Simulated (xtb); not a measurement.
# singlet [CH9OSSi3]+ at 3 levels

Wanted: a comparison of 3 runs (GFN2-xTB, GFN0-xTB, GFN1-xTB) of singlet [CH9OSSi3]+. 

The calculation is run with xtb 6.7.1.

15 further runs of the same task are left out: 15 set aside as unsound or not needed.

## Step 1: The structure to begin with

[CH9OSSi3]+: 15 atoms, total charge +1, spin state singlet. As SMILES of the parent species, `CS[SiH2]O[SiH2][SiH2]`. The shape is that of a GFN2-xTB optimisation. This is one conformer, not always the lowest. That shape belongs to the parent species and isn't relaxed for this state.

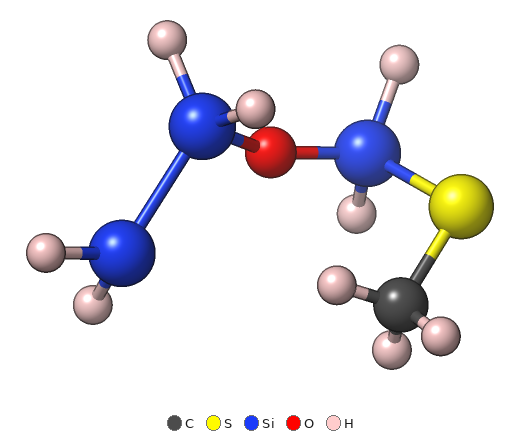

The structure, seen from a chosen angle (carbon dark grey, sulfur yellow, silicon blue, oxygen red, hydrogen pink).

## Step 2: Energy and forces at GFN2-xTB (run 1)

detailed.inp

```
$chrg 1
$spin 0
$end
```

start.xyz

```xyz
15
start
C     -0.28572    -1.13506     1.96419
S      1.51404    -1.26827     1.71846
Si     1.59769    -1.20919    -0.42260
O      0.68664     0.00145    -0.94885
Si     0.23202     1.58384    -0.95339
Si    -2.03105     1.39653    -1.00419
H     -0.45593    -1.09761     3.03484
H     -0.65073    -0.22499     1.49396
H     -0.77837    -2.00420     1.53866
H      2.99862    -1.01049    -0.73184
H      0.94488    -2.38401    -0.97767
H      1.06361     2.13978    -2.03428
H      0.69817     2.19584     0.30222
H     -2.72121     0.38729    -1.82043
H     -2.81267     2.62909    -1.15907
```

The run is started by

```
xtb start.xyz --input detailed.inp --grad -P 1 > xtb.out
```

The log of the run:

```text
* xtb version 6.7.1
[...]
          :  # basis functions                  57          :
[...]
          :  # electrons                        36          :
[...]
          :  Hamiltonian                  GFN2-xTB          :
[...]
          :  net charge                          1          :
          :  unpaired electrons                  0          :
[...]
   *** convergence criteria satisfied after 30 iterations ***
[...]
         ::                     SUMMARY                     ::
         :::::::::::::::::::::::::::::::::::::::::::::::::::::
         :: total energy             -18.905843835757 Eh    ::
         :: gradient norm              0.061027708705 Eh/a0 ::
         :: HOMO-LUMO gap              0.192236086085 eV    ::
         ::.................................................::
         :: SCC energy               -19.065818098282 Eh    ::
         :: -> isotropic ES            0.141104310444 Eh    ::
         :: -> anisotropic ES         -0.006891778804 Eh    ::
         :: -> anisotropic XC         -0.005576543310 Eh    ::
         :: -> dispersion             -0.012248998679 Eh    ::
         :: repulsion energy           0.159974262524 Eh    ::
         :: add. restraining           0.000000000000 Eh    ::
         :: total charge               1.000000000000 e     ::
         :::::::::::::::::::::::::::::::::::::::::::::::::::::
[...]
        18        1.9526           -0.4998529             -13.6017 (HOMO)
        19        0.0474           -0.4927884             -13.4095 (LUMO)
[...]
     #   Z          covCN         q      C6AA      α(0)
     1   6 C        3.745    -0.071    21.924     6.679
     2  16 S        1.845    -0.184   148.853    20.535
     3  14 Si       3.561     0.562    97.253    18.981
     4   8 O        1.539    -0.449    21.909     6.314
     5  14 Si       3.626     0.485    98.138    19.008
     6  14 Si       2.788     0.508   174.029    28.963
     7   1 H        0.925     0.093     1.849     2.126
     8   1 H        0.925     0.041     2.436     2.440
     9   1 H        0.925     0.071     2.076     2.253
    10   1 H        0.922    -0.038     3.821     3.057
    11   1 H        0.921    -0.033     3.704     3.010
    12   1 H        0.916    -0.003     3.114     2.760
    13   1 H        0.916    -0.022     3.468     2.913
    14   1 H        0.916     0.038     2.479     2.462
[...]
          | TOTAL ENERGY              -18.905843835757 Eh   |
          | GRADIENT NORM               0.061027708705 Eh/α |
          | HOMO-LUMO GAP               0.192236086085 eV   |
           -------------------------------------------------
[...]
```

Standard error:

```text
normal termination of xtb
```

Wall time 0.066 s (1 thread of Intel Xeon Platinum 8259CL at 2.50GHz (Skylake/Cascade Lake), shared host).

## Step 3: Energy and forces at GFN0-xTB (run 2)

start.xyz is that of step 2.

The run is started by

```
xtb start.xyz --grad --json -c 1 --gfn 0 | tee start.out
```

The log of the run:

```text
* xtb version 6.7.1
[...]
          :  # basis functions                  66          :
[...]
          :  # electrons                        36          :
[...]
 Zeroth order Hamiltonian       ...        0 min,  0.001 sec (  9.491%)
[...]
         ::                     SUMMARY                     ::
         :::::::::::::::::::::::::::::::::::::::::::::::::::::
         :: total energy             -17.464298454631 Eh    ::
         :: gradient norm              0.040555232882 Eh/a0 ::
         :: HOMO-LUMO gap              2.063329096302 eV    ::
         ::.................................................::
         :: H0 energy                -18.823735727379 Eh    ::
         :: repulsion energy           0.185373988958 Eh    ::
         :: electrostat energy         1.179207352015 Eh    ::
         :: -> Gsolv                   0.000000000000 Eh    ::
         ::    -> Gsasa                0.000000000000 Eh    ::
         ::    -> Gshift               0.000000000000 Eh    ::
         :: dispersion energy         -0.005144068226 Eh    ::
         :: short-range corr.         -0.000000000000 Eh    ::
         :: add. restraining           0.000000000000 Eh    ::
         :: total charge               1.000000000000 e     ::
         :::::::::::::::::::::::::::::::::::::::::::::::::::::
[...]
        18        2.0000           -0.3948851             -10.7454 (HOMO)
        19                         -0.3190591              -8.6820 (LUMO)
[...]
     #   Z          covCN         q      C6AA      α(0)
     1   6 C        3.745    -0.388    32.399     8.216
     2  16 S        1.845     0.016   137.892    19.799
     3  14 Si       3.561     0.622   134.571    21.548
     4   8 O        1.539    -0.660    26.560     6.965
     5  14 Si       3.626     0.523   137.082    21.681
     6  14 Si       2.788     0.398   203.856    30.598
     7   1 H        0.925     0.217     1.018     1.578
     8   1 H        0.925     0.152     1.376     1.834
     9   1 H        0.925     0.188     1.162     1.686
    10   1 H        0.922    -0.008     3.197     2.796
    11   1 H        0.921    -0.006     3.168     2.784
    12   1 H        0.916     0.006     2.956     2.689
    13   1 H        0.916    -0.031     3.668     2.996
    14   1 H        0.916    -0.009     3.217     2.805
[...]
          | TOTAL ENERGY              -17.464298454631 Eh   |
          | GRADIENT NORM               0.040555232882 Eh/α |
          | HOMO-LUMO GAP               2.063329096302 eV   |
           -------------------------------------------------
[...]
```

Standard error:

```text
normal termination of xtb
```

Wall time 0.046 s (1 thread of Intel Xeon Platinum 8259CL at 2.50GHz (Skylake/Cascade Lake), shared host).

## Step 4: Energy and forces at GFN1-xTB (run 3)

coord

```
$coord
     -0.539932548328     -2.144952535018      3.711781156729  c
      2.861120941728     -2.396682952079      3.247418756124  s
      3.019196532053     -2.285037932636     -0.798598260267  si
      1.297561546213      0.002740102881     -1.793066633351  o
      0.438454255436      2.993023825227     -1.801645989957  si
     -3.838128245421      2.639059224824     -1.897644077088  si
     -0.861582832001     -2.074182291650      5.735016432059  h
     -1.229701481078     -0.425169480780      2.823175241146  h
     -1.470906123625     -3.787389098975      2.907645998917  h
      5.666570551825     -1.909549351673     -1.382977167046  h
      1.785564420636     -4.505125978369     -1.847528540263  h
      2.009931603413      4.043598166952     -3.844232060804  h
      1.319350088430      4.149536213498      0.571113029384  h
     -5.142341627593      0.731872030806     -3.440114129052  h
     -5.315175978951      4.968260056992     -2.190324859270  h
$end
```

The run is started by

```
xtb coord -c 1 --uhf 0 --grad --gfn 1 --parallel 1 > coord.out 2> xtb.err
```

The log of the run:

```text
* xtb version 6.7.1
[...]
          :  # basis functions                  66          :
[...]
          :  # electrons                        36          :
[...]
          :  Hamiltonian                  GFN1-xTB          :
[...]
          :  net charge                          1          :
          :  unpaired electrons                  0          :
[...]
   *** convergence criteria satisfied after 13 iterations ***
[...]
         ::                     SUMMARY                     ::
         :::::::::::::::::::::::::::::::::::::::::::::::::::::
         :: total energy             -20.629565435227 Eh    ::
         :: gradient norm              0.092470127062 Eh/a0 ::
         :: HOMO-LUMO gap              0.683412072379 eV    ::
         ::.................................................::
         :: SCC energy               -20.792127218829 Eh    ::
         :: -> electrostatic           0.105430844762 Eh    ::
         :: repulsion energy           0.170311927256 Eh    ::
         :: dispersion energy         -0.007750143655 Eh    ::
         :: halogen bond corr.         0.000000000000 Eh    ::
         :: add. restraining           0.000000000000 Eh    ::
         :: total charge               1.000000000000 e     ::
         :::::::::::::::::::::::::::::::::::::::::::::::::::::
[...]
        18        2.0000           -0.5318334             -14.4719 (HOMO)
        19        0.0000           -0.5067185             -13.7885 (LUMO)
[...]
     #   Z sym  total        # sym  WBO       # sym  WBO       # sym  WBO
 ---------------------------------------------------------------------------
     1   6 c    3.982 --     9 h    0.989     7 h    0.985     8 h    0.960
                             2 s    0.943
     2  16 s    2.384 --     3 si   1.270     1 c    0.943
     3  14 si   4.418 --     2 s    1.270     4 o    1.110    10 h    0.927
                            11 h    0.927
     4   8 o    2.556 --     5 si   1.324     3 si   1.110
     5  14 si   4.253 --     4 o    1.324     6 si   0.904    12 h    0.875
                            13 h    0.868
     6  14 si   3.055 --    15 h    0.909     5 si   0.904    14 h    0.896
     7   1 h    1.010 --     1 c    0.985
     8   1 h    1.005 --     1 c    0.960
     9   1 h    1.006 --     1 c    0.989
    10   1 h    0.991 --     3 si   0.927
[...]
          | TOTAL ENERGY              -20.629565435227 Eh   |
          | GRADIENT NORM               0.092470127062 Eh/α |
          | HOMO-LUMO GAP               0.683412072379 eV   |
           -------------------------------------------------
[...]
```

Standard error:

```text
normal termination of xtb
```

Wall time 0.07 s (1 thread of Intel Xeon Platinum 8259CL at 2.50GHz (Skylake/Cascade Lake), shared host).

## Step 5: All runs side by side

| run | level | energy (Eh) | HOMO energy (eV) | LUMO energy (eV) | HOMO–LUMO gap (eV) | wall time |
| --- | --- | --- | --- | --- | --- | --- |
| 1 | GFN2-xTB | -18.905844 | -13.60 | -13.41 | 0.19 | 0.066 s |
| 2 | GFN0-xTB | -17.464298 | -10.75 | -8.68 | 2.06 | 0.046 s |
| 3 | GFN1-xTB | -20.629565 | -14.47 | -13.79 | 0.68 | 0.07 s |

## Step 6: Results

| quantity | value |
| --- | --- |
| run 3: total energy | -20.62957 Eh |
| run 3: HOMO energy | -14.47 eV |
| run 3: LUMO energy | -13.79 eV |
| run 3: HOMO–LUMO gap | 0.68 eV |
| run 3: dispersion energy | -20.35 kJ/mol |
| run 3: largest force on an atom | 3.220 eV/Å |

In words: The HOMO–LUMO gap runs from 0.19 eV (GFN2-xTB) to 2.06 eV (GFN0-xTB). Force-field and semi-empirical energies have zeros of their own, so their totals don't compare. All runs together took 0.18 s, the longest 0.07 s.
